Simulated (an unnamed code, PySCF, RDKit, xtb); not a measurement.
# CH5AlO2: from the formula to a structure

Only the formula CH5AlO2 is given. Aim: find the structure of lowest free energy at 298.15 K, then its properties.

Plan: many cheap relaxations first (GFN2-xTB), then density-functional screening, relaxation at r2SCAN-D4/def2-SVP, vibrations and a final energy. The numbers are computed, not measured.

7 further runs of the same task are left out: 7 set aside as unsound or not needed.

## 1. Possible bonding patterns

A program enumerates the bonding patterns with one Lewis structure each (two rings at most, one unusual centre or charged pair), with their diastereomers. O–O, O–halogen and N–halogen bonds and N–N–N chains are not drawn. That gives 14 candidates.

```csv
label,SMILES,spin
c001,O=[CH][AlH2-][OH2+],singlet
c117,C[O][AlH][OH],singlet
c148,[CH3][Al]([OH])[OH],singlet
c177,O=C[OH+][AlH3-],singlet
c179,O[CH2][AlH][OH],singlet
c371,C=[O+][AlH2-][OH],singlet
c446,O[CH](O)[AlH2],singlet
c563,C1[O][AlH2-][OH+]1,singlet
c594,O[C@@H]1[OH+][AlH2-]1,singlet
c613,O/C=[O+]/[AlH3-],singlet
c712,OC[O][AlH2],singlet
c736,O/C=[O+]\[AlH3-],singlet
c904,[OH][Al@@H-]1[CH2][OH+]1,singlet
c935,[OH2+][Al@@H-]1[CH2][O]1,singlet
```

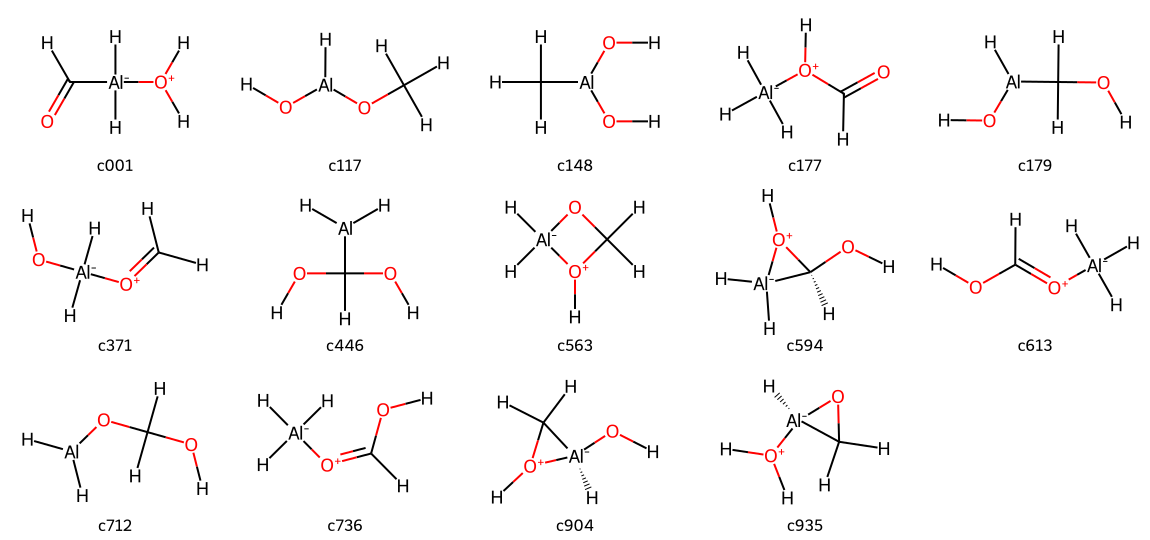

Structural formulas of the candidates.

Candidates are built by distance geometry, with a force field where one applies, in up to four conformers (letters a to d). 4 starts with atoms placed at random are added, to find patterns that the rules miss.

## 2. Search with GFN2-xTB

All 24 starts are relaxed the same way. One of them, c446a (enumerated, embedded by distance geometry and UFF), in full:

File start.xyz:

```xyz
9
c446a
C     -0.945000     1.775098     0.776221
Al     0.995771     2.286106     0.590034
O     -1.247462     0.708119    -0.017450
O     -1.748741     2.921347     0.465838
H     -2.208210     0.430730     0.214374
H     -1.112382     1.562521     1.837357
H     -1.688022     3.048302    -0.530382
H      1.592877     3.478013     1.420014
H      1.847795     1.448267    -0.404637
```

Started as:

```bash
$ xtb start.xyz --gfn 2 --opt
```

What it wrote (excerpt; [...] marks lines left out):

```text
* xtb version 6.7.1
[...]
          :  # basis functions                  27          :
[...]
          :  # electrons                        24          :
[...]
          :  Hamiltonian                  GFN2-xTB          :
[...]
          :  net charge                          0          :
          :  unpaired electrons                  0          :
[...]
   *** convergence criteria satisfied after 12 iterations ***
[...]
   *** GEOMETRY OPTIMIZATION CONVERGED AFTER 29 ITERATIONS ***
[...]
   *** convergence criteria satisfied after 3 iterations ***
[...]
         ::                     SUMMARY                     ::
         :::::::::::::::::::::::::::::::::::::::::::::::::::::
         :: total energy             -13.885786504629 Eh    ::
         :: gradient norm              0.000593994284 Eh/a0 ::
         :: HOMO-LUMO gap              5.486690513632 eV    ::
         ::.................................................::
         :: SCC energy               -13.972781150597 Eh    ::
         :: -> isotropic ES            0.061354454377 Eh    ::
         :: -> anisotropic ES          0.006095452461 Eh    ::
         :: -> anisotropic XC         -0.003822585313 Eh    ::
         :: -> dispersion             -0.004109445706 Eh    ::
         :: repulsion energy           0.086994645968 Eh    ::
         :: add. restraining           0.000000000000 Eh    ::
         :: total charge              -0.000000000000 e     ::
         :::::::::::::::::::::::::::::::::::::::::::::::::::::
[...]
        12        2.0000           -0.3836284             -10.4391 (HOMO)
        13                         -0.1819963              -4.9524 (LUMO)
[...]
          | TOTAL ENERGY              -13.885786504629 Eh   |
          | GRADIENT NORM               0.000593994284 Eh/α |
          | HOMO-LUMO GAP               5.486690513632 eV   |
           -------------------------------------------------
[...]
```

## 3. What the search left

24 of the 24 relaxations converged; 9 ended on a minimum already found. 15 distinct structures remain:

```csv
label,start,SMILES after,spin,energy (kcal/mol),note
c117a,drawn,C[O][AlH][OH],singlet,0.0,
c659,random and drawn,[CH3][Al]([OH])[OH],singlet,8.5,
c712c,drawn,OC[O][AlH2],singlet,38.6,
c563a,drawn,[CH2]1[O][AlH2][OH]1 ‡,singlet,40.1,
c371a,drawn,C=[O+][AlH2-][OH],singlet,40.7,
c179b,drawn and random,[OH][Al@@H-]1[CH2][OH+]1,singlet,45.6,bonds changed
c613a,drawn,O/C=[O+]/[AlH3-],singlet,58.8,
c706,random,[OH][CH][O][AlH3] ‡,singlet,59.4,
c736a,drawn,O/C=[O+]\[AlH3-],singlet,59.6,
c177a,drawn,O=C[OH+][AlH3-],singlet,76.4,
c594a,drawn,O[C@@H]1[OH+][AlH2-]1,singlet,84.1,
c935a,drawn,[OH2+][Al@@H-]1[CH2][O]1,singlet,91.4,
c001b,drawn,[OH2][AlH2]1[CH][O]1 ‡,singlet,93.6,bonds changed
c001a,drawn,[OH2][AlH2]1[CH][O]1 ‡,singlet,95.9,bonds changed
c270,random,[OH][AlH][CH][OH2] ‡,singlet,129.6,
```

‡ marks the bonded skeleton alone, with all bonds drawn single: no Lewis structure was assigned that passes a check against the bond lengths.

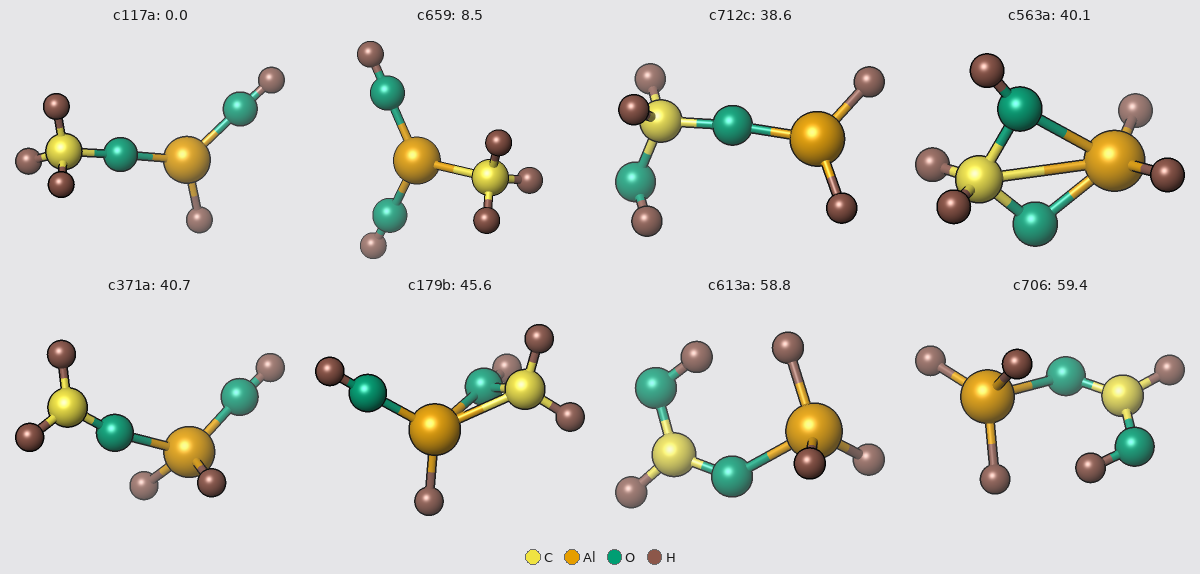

The 8 lowest minima that did not fall apart, with their GFN2-xTB energies in kcal/mol.

## 4. Screening with a density functional

A choice of the minima (the low ones first, few conformers of a pattern, up to a cap) and the lowest that fell apart get a single point at r2SCAN-D4/def2-SVP on the tight-binding geometry, and one at HF/STO-3G for comparison. The lowest singlets are also tried as triplets at the same geometry (label ending in t). The first, c117a:

File input.yaml:

```yaml
crystal:
  periodic: [false, false, false]
  atoms:
    - {symbol: C, position_ang: [0.777360, 2.383088, 0.201600]}
    - {symbol: Al, position_ang: [-0.528610, 1.559127, -2.423728]}
    - {symbol: O, position_ang: [0.166425, 1.994178, -0.993090]}
    - {symbol: O, position_ang: [-1.737669, 0.486563, -2.709816]}
    - {symbol: H, position_ang: [0.347594, 1.834899, 1.043972]}
    - {symbol: H, position_ang: [1.849746, 2.177210, 0.156342]}
    - {symbol: H, position_ang: [0.630484, 3.454150, 0.364921]}
    - {symbol: H, position_ang: [0.038842, 2.247044, -3.621660]}
    - {symbol: H, position_ang: [-2.432356, -0.129187, -2.893371]}
basis:
  gaussian: {orbitals: def2-SVP}
scf: {lower_state_search: off}
hamiltonian: {xc: r2scan, dispersion: d4}
```

Started as:

```bash
$ dft run input.yaml --threads 2 --pin off --max-ram 4350MiB --events-out events.jsonl --progress --plain --runs-dir runs
```

What it wrote (excerpt; [...] marks lines left out):

```text
Warning: RAYON_NUM_THREADS=2 ignored (pool sized by the plan → 2); use --threads N
Functional definition: r2SCAN
  name "r2SCAN"
[...]
927 factors; their error is unknown
[...]
mean field -11801.98413377 eV, -433.7149172440 hartree, gradient 2.9e-6 eV, S^2 0.000000; 0 other end points of the search recorded, 0 dependent functions left out
reference -11801.98414588 eV, -433.7149176889 hartree; 20, 20 occupied and 65, 65 virtual orbitals, 927 factors
Total energy: -11802.01534141 eV, -433.7160641036 hartree
Checks for a lower state left out: stability, starts, cluster_reference, orbital_swaps, neighbouring_geometries, increment
```

It took 1.3 s on 2 threads of Arm Neoverse V1, shared host.

Relative energies in kcal/mol, each column from its lowest structure that stays in one piece:

```csv
label,SMILES,spin,GFN2-xTB,HF/STO-3G,r2SCAN-D4/def2-SVP
c659,[CH3][Al]([OH])[OH],singlet,8.5,13.3,0.0
c117a,C[O][AlH][OH],singlet,0.0,21.5,21.7
c563a,[CH2]1[O][AlH2][OH]1 ‡,singlet,40.1,0.0,52.1
c712c,OC[O][AlH2],singlet,38.6,30.9,59.3
c659t,[CH3][Al]([OH])[OH],triplet,–,–,145.4
c117at,C[O][AlH][OH],triplet,–,–,166.0
c563at,[CH2]1[O][AlH2][OH]1 ‡,triplet,–,–,175.4
```

‡ marks the bonded skeleton alone, with all bonds drawn single: no Lewis structure was assigned that passes a check against the bond lengths.

## 5. A second chance for lost patterns

Some ordinary bonding patterns rearranged or fell apart under GFN2-xTB. Their starts are relaxed at r2SCAN-D4/def2-SVP instead (label ending in r). The first, c179ar:

File input.yaml:

```yaml
crystal:
  periodic: [false, false, false]
  atoms:
    - {symbol: C, position_ang: [-0.084628, -0.743556, 1.400650]}
    - {symbol: Al, position_ang: [-0.620667, 1.017414, 0.688541]}
    - {symbol: O, position_ang: [0.431091, -1.556268, 0.374980]}
    - {symbol: O, position_ang: [-1.282127, 2.336214, 1.836892]}
    - {symbol: H, position_ang: [0.660796, -2.451494, 0.778809]}
    - {symbol: H, position_ang: [0.750599, -0.614711, 2.200498]}
    - {symbol: H, position_ang: [-0.924184, -1.300918, 1.928470]}
    - {symbol: H, position_ang: [-0.514587, 1.313554, -0.853220]}
    - {symbol: H, position_ang: [-0.480243, 2.806390, 2.110282]}
basis:
  gaussian:
    orbitals: def2-SVP
hamiltonian:
  xc: r2scan
  dispersion: d4
scf:
  lower_state_search: off
relax:
  f_tol: 0.01
```

Started as:

```bash
$ dft run input.yaml --threads 2 --pin off --max-ram 4350MiB --events-out events.jsonl --progress --plain --runs-dir runs
```

What it wrote (excerpt; [...] marks lines left out):

```text
Warning: RAYON_NUM_THREADS=2 ignored (pool sized by the plan → 2); use --threads N
[...]
Functional definition: r2SCAN
  name "r2SCAN"
[...]
927 factors; their error is unknown
[...]
mean field -11799.94053283 eV, -433.6398162946 hartree, gradient 2.8e-6 eV, S^2 0.000000; 0 other end points of the search recorded, 0 dependent functions left out
[...]
reference -11799.94054446 eV, -433.6398167221 hartree; 20, 20 occupied and 65, 65 virtual orbitals, 927 factors
[...]
Atom 5 at     0.793624    -0.732219     2.201600 Å, force    -0.001942    -0.000084    -0.001435 eV/Å
Atom 6 at    -0.898194    -1.195674     2.009924 Å, force     0.001752     0.001790    -0.000542 eV/Å
Atom 7 at    -0.415330     1.426714    -0.759587 Å, force     0.000760    -0.000348     0.001043 eV/Å
Atom 8 at    -1.084530     3.065232     1.828226 Å, force    -0.000398     0.000909     0.000862 eV/Å
Dipole moment:    -0.027292     0.015629     0.194039 e Å
Checks for a lower state left out: stability, starts, cluster_reference, orbital_swaps, neighbouring_geometries, increment
```

It took 29 s on 2 threads of Arm Neoverse V1, shared host.

Energies at r2SCAN-D4/def2-SVP after that relaxation, from the lowest structure of the screen (which was not relaxed at this level):

```csv
label,SMILES,spin,energy (kcal/mol)
c179ar,O[CH2][AlH][OH],singlet,54.2
```

[end of part 1 of 3]
